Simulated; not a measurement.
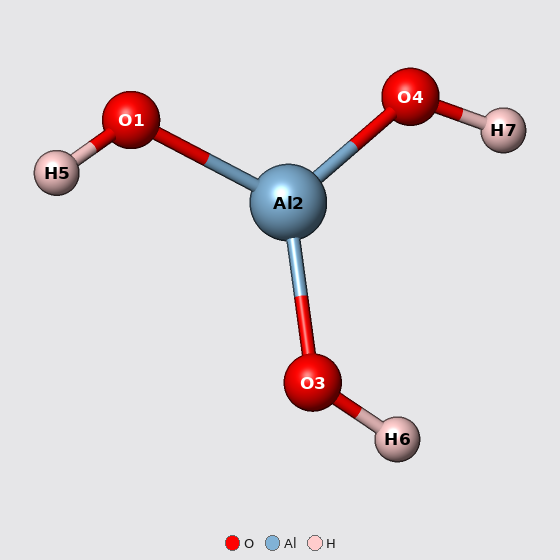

Harmonic vibrations computed with RKS PBE0-D4/def2-TZVP at a stationary point of the same level.

### Is this a minimum or a saddle point?

A minimum: no imaginary frequency, and the lowest mode lies at 229 cm⁻¹.

### List the wavenumbers.

15 modes: 229, 230, 239, 292, 323, 350, 570, 630, 657, 725, 926, 961, 3968, 3979, 3987 cm⁻¹.

The PBE0-D4/def2-TZVP vibrational analysis behind this (7 atoms in its input) took 32 s (wall time) on 4 threads of AMD EPYC 7R13. The host was shared with other jobs. The program was a development build.
